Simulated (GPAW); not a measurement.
# Calculation of the molecule and its ions of ZnF (part 1 of 2)

- system: ZnF, multiplicity 2, SMILES [F][Zn]
- method: PBE/plane waves, UKS, dispersion D4, scalar-relativistic datasets (GPAW 26.7.0)

The geometry comes from this level: GFN2-xTB. Figures and captions count atoms from 1; the log counts them from 0 in places.

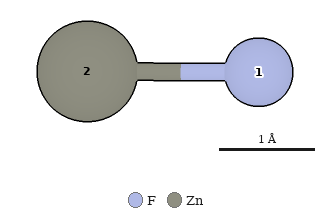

The structure (ball-and-stick view, seen at a tilt; atoms are numbered from 1 in the order of the input). Sticks mark near contacts. Bond lengths as drawn: F–Zn 1.80 Å.

Input (run.py)
```python
from ase.calculators.mixing import SumCalculator
from ase.io import read
from dftd4.ase import DFTD4
from gpaw import GPAW, PW

atoms = read('FZn.xyz')
atoms.set_cell([16.0, 16.0, 16.0])
atoms.center()
atoms.pbc = True

energies = {}
for name, charge, unpaired in [('neutral', 0, 1), ('oxidised', 1, 0)]:
    atoms.set_initial_magnetic_moments([unpaired / len(atoms)] * len(atoms))
    dft = GPAW(mode=PW(450),
               xc='PBE',
               charge=charge,
               occupations={'name': 'fermi-dirac', 'width': 0.1, 'fixmagmom': unpaired > 0},
               maxiter=60,
               symmetry='off',
               legacy_gpaw=True,
               txt='-')
    atoms.calc = SumCalculator([DFTD4(method='PBE'), dft])
    energies[name] = atoms.get_potential_energy()
    print(f'{name:10} {energies[name]:12.5f} eV')

ip = energies['oxidised'] - energies['neutral']
print(f'Vertical IP: {ip:.3f} eV')
```

File FZn.xyz
```
2

F     -0.768770     0.251010    -0.400020
Zn     0.768770    -0.251010     0.400020
```

Launched with:
```bash
python3 run.py
```

What the program printed
```
___ ___ ___ _ _ _
 |   |   |_  | | | |
 | | | | | . | | | |
 |__ |  _|___|_____|  26.7.0
 |___|_|

units:  Angstrom and eV
cores:  1
OpenMP: False

Versions:
  Python: 3.12.14
  ASE:    3.29.0
  Numpy:  2.5.5
  Scipy:  1.18.1
  Libxc:  7.0.0

        _gpaw.cpython-312-aarch64-linux-gnu.so

Input parameters:
  maxiter: 60
  mode: {ecut: 450.00000000000006,
         name: pw}
  occupations: {fixmagmom: True,
                name: fermi-dirac,
                width: 0.1}
  symmetry: off
  xc: PBE

System changes: positions, numbers, cell, pbc, initial_charges, initial_magmoms

Initialize ...

species:
  F:
    name:    Fluorine
    Z:       9.0
    valence: 7
    core:    2
    charge:  0.0  # [|e|]
    file:    F.PBE.gz
    compensation charges:
      type: gauss
      rc: 0.20  # [Å]
      lmax: 2
    cutoffs:
      filter: 1.14  # [Å]
      core: 0.74  # [Å]
    projectors
    | kind |    occ | energy [eV] | rcut [Å] |
    |------|--------|-------------|----------|
    |   2s |  2.000 |     -29.898 |    0.635 |
    |   2p |  5.000 |     -11.110 |    0.635 |
    |    s |        |      -2.687 |    0.635 |
    |    p |        |      16.102 |    0.635 |
    |    d |        |       0.000 |    0.635 |

    Using partial waves for F as LCAO basis

  Zn:
    name:    Zinc
    Z:       30.0
    valence: 12
    core:    18
    charge:  0.0  # [|e|]
    file:    Zn.PBE.gz
    compensation charges:
      type: gauss
      rc: 0.37  # [Å]
      lmax: 2
    cutoffs:
      filter: 2.14  # [Å]
      core: 2.28  # [Å]
    projectors
    | kind |    occ | energy [eV] | rcut [Å] |
    |------|--------|-------------|----------|
    |   4s |  2.000 |      -5.977 |    1.286 |
    |   4p |  0.000 |      -1.117 |    1.270 |
    |   3d | 10.000 |     -10.142 |    1.180 |
    |    s |        |      21.234 |    1.286 |
    |    p |        |      26.095 |    1.270 |
    |    d |        |      17.070 |    1.180 |

    Using partial waves for Zn as LCAO basis

Reference energy: -51575.407438  # eV

Spin-polarized calculation.
Initial magnetic moment: 1.000000

Convergence criteria:
 Maximum [total energy] change in last 3 cyles: 0.0005 eV / valence electron
 Maximum integral of absolute [dens]ity change: 0.0001 electrons / valence electron
 Maximum integral of absolute [eigenst]ate change: 4e-08 eV^2 / valence electron
 Maximum number of scf [iter]ations: 60
 (Square brackets indicate name in SCF output, whereas a 'c' in
 the SCF output indicates the quantity has converged.)

Symmetries present (total): 1

  ( 1  0  0)
  ( 0  1  0)
  ( 0  0  1)

1 k-point (Gamma)
1 k-point in the irreducible part of the Brillouin zone
       k-points in crystal coordinates                weights
   0:     0.00000000    0.00000000    0.00000000          1/1

Wave functions: Plane wave expansion
  Cutoff energy: 450.000 eV
  Number of coefficients: 88663 (reduced to 44332)
  Pulay-stress correction: 0.000000 eV/Ang^3 (de/decut=0.000000)
  Using FFTW library
  ScaLapack parameters: grid=1x1, blocksize=None
  Wavefunction extrapolation:
    Improved wavefunction reuse through dual PAW basis

Occupation numbers: Fixed magnetic moment: 1.000
Fermi-Dirac:
  width: 0.1000  # eV

Eigensolver
   Davidson(niter=2)

Densities:
  Coarse grid: 80*80*80 grid
  Fine grid: 160*160*160 grid
  Total Charge: 0.000000

Density mixing:
  Method: fullspin
  Backend: msr1
  Linear mixing parameter: 0.05
  old densities: 10
  Width of damping distribution: 1.1
  Damping of long wavelength oscillations: 20

Hamiltonian:
  XC and Coulomb potentials evaluated on a 160*160*160 grid
  Using the PBE Exchange-Correlation functional
  External potential:
    NoExternalPotential

XC parameters: PBE with 2 nearest neighbor stencil

Memory estimate:
  Process memory now: 308.73 MiB
  Calculator: 484.26 MiB
    Density: 332.69 MiB
      Arrays: 136.72 MiB
      Localized functions: 117.84 MiB
      Mixer: 78.12 MiB
    Hamiltonian: 104.44 MiB
      Arrays: 101.56 MiB
      XC: 0.00 MiB
      Poisson: 0.00 MiB
      vbar: 2.88 MiB
    Wavefunctions: 47.14 MiB
      Arrays psit_nG: 17.59 MiB
      Eigensolver: 12.19 MiB
      Projections: 0.01 MiB
      Projectors: 6.76 MiB
      PW-descriptor: 10.59 MiB

Total number of cores used: 1

Number of atoms: 2
Number of atomic orbitals: 13
Number of bands in calculation: 13
Number of valence electrons: 19
Bands to converge: occupied

... initialized

Initializing position-dependent things.

Density initialized from atomic densities
Creating initial wave functions:
  13 bands from LCAO basis set

           .--------------------------------------.
          /|                                      |
         / |                                      |
        /  |                                      |
       /   |                                      |
      /    |                                      |
     /     |                                      |
    /      |                                      |
   /       |                                      |
  /        |                                      |
 *         |                                      |
 |         |                                      |
 |         |                                      |
 |         |                                      |
 |         |                                      |
 |         |            F  Zn                     |
 |         |                                      |
 |         |                                      |
 |         |                                      |
 |         |                                      |
 |         .--------------------------------------.
 |        /                                      /
 |       /                                      /
 |      /                                      /
 |     /                                      /
 |    /                                      /
 |   /                                      /
 |  /                                      /
 | /                                      /
 |/                                      /
 *--------------------------------------*

Atomic positions and initial magnetic moments

Positions:
   0 F      7.231230    8.251010    7.599980    ( 0.0000,  0.0000,  0.5000)
   1 Zn     8.768770    7.748990    8.400020    ( 0.0000,  0.0000,  0.5000)

Unit cell:
           periodic     x           y           z      points  spacing
  1. axis:    yes   16.000000    0.000000    0.000000    80     0.2000
  2. axis:    yes    0.000000   16.000000    0.000000    80     0.2000
  3. axis:    yes    0.000000    0.000000   16.000000    80     0.2000

  Lengths:  16.000000  16.000000  16.000000
  Angles:   90.000000  90.000000  90.000000

Effective grid spacing dv^(1/3) = 0.2000

iter:   1 00:00:03    -4.486495                   +0.9683
iter:   2 00:00:06    -4.194173   -0.91  -1.11    +0.9699
iter:   3 00:00:09    -3.385743   -0.26  -1.14    +0.9857
iter:   4 00:00:11    -3.437788   -0.83  -1.52    +0.9943
iter:   5 00:00:14    -3.456350   -1.15  -1.86    +1.0001
iter:   6 00:00:17    -3.464491   -1.63  -2.48    +1.0005
iter:   7 00:00:20    -3.465282c  -2.48  -2.62    +1.0001
iter:   8 00:00:23    -3.465484c  -2.64  -3.04    +1.0001
iter:   9 00:00:25    -3.465586c  -3.24  -3.27    +1.0001
iter:  10 00:00:28    -3.465592c  -3.81  -3.67    +1.0000
iter:  11 00:00:31    -3.465598c  -4.30  -3.91    +1.0000
iter:  12 00:00:34    -3.465601c  -4.96  -4.16c   +1.0000
iter:  13 00:00:37    -3.465601c  -5.76  -4.38c   +1.0000
iter:  14 00:00:40    -3.465601c  -6.33  -4.82c   +1.0000
iter:  15 00:00:43    -3.465602c  -6.90  -5.05c   +1.0000
iter:  16 00:00:46    -3.465602c  -7.53c -5.26c   +1.0000

Converged after 16 iterations.

Dipole moment: (0.507586, -0.165339, 0.263753) |e|*Ang

Total magnetic moment: (0.000000, 0.000000, 1.000000)
Local magnetic moments:
   0 F  ( 0.000000,  0.000000,  0.114264)
   1 Zn ( 0.000000,  0.000000,  0.371350)

Energy contributions relative to reference atoms: (reference = -51575.407438)

Kinetic:         +7.245062
Potential:       -5.474646
External:        +0.000000
XC:              -5.456921
Entropy (-ST):   -0.000001
Local:           +0.220904
SIC:             +0.000000
--------------------------
Free energy:     -3.465602
Extrapolated:    -3.465602

Spin contamination: 0.019431 electrons
                   Up                     Down
 Band  Eigenvalues  Occupancy  Eigenvalues  Occupancy
    0    -27.31168    1.00000    -27.04367    1.00000
    1    -11.98653    1.00000    -11.74180    1.00000
    2    -11.60684    1.00000    -11.47364    1.00000
    3    -11.60679    1.00000    -11.47358    1.00000
    4    -11.58299    1.00000    -11.44514    1.00000
    5    -11.58294    1.00000    -11.44503    1.00000
    6     -9.29463    1.00000     -8.87555    1.00000
    7     -8.06630    1.00000     -7.94720    1.00000
    8     -8.06483    1.00000     -7.94576    1.00000
    9     -5.95829    1.00000     -4.76892    0.00000
   10     -1.50800    0.00000     -0.77796    0.00000
   11     -1.50725    0.00000     -0.77514    0.00000
   12     -0.21898    0.00000     -0.03986    0.00000

Fermi levels: -3.76227, -6.32304

neutral        -3.48460 eV

  ___ ___ ___ _ _ _
 |   |   |_  | | | |
 | | | | | . | | | |
 |__ |  _|___|_____|  26.7.0
 |___|_|

units:  Angstrom and eV
cores:  1
OpenMP: False

Versions:
  Python: 3.12.14
  ASE:    3.29.0
  Numpy:  2.5.5
  Scipy:  1.18.1
  Libxc:  7.0.0

        _gpaw.cpython-312-aarch64-linux-gnu.so

Input parameters:
  charge: 1
  maxiter: 60
  mode: {ecut: 450.00000000000006,
         name: pw}
  occupations: {fixmagmom: False,
                name: fermi-dirac,
                width: 0.1}
  symmetry: off
  xc: PBE

Timing:                              incl.     excl.
```

Cost: the GPAW run behind this (2 atoms in its input) took 74 s on one thread of Arm Neoverse V2. The host was shared, so the time is rough.
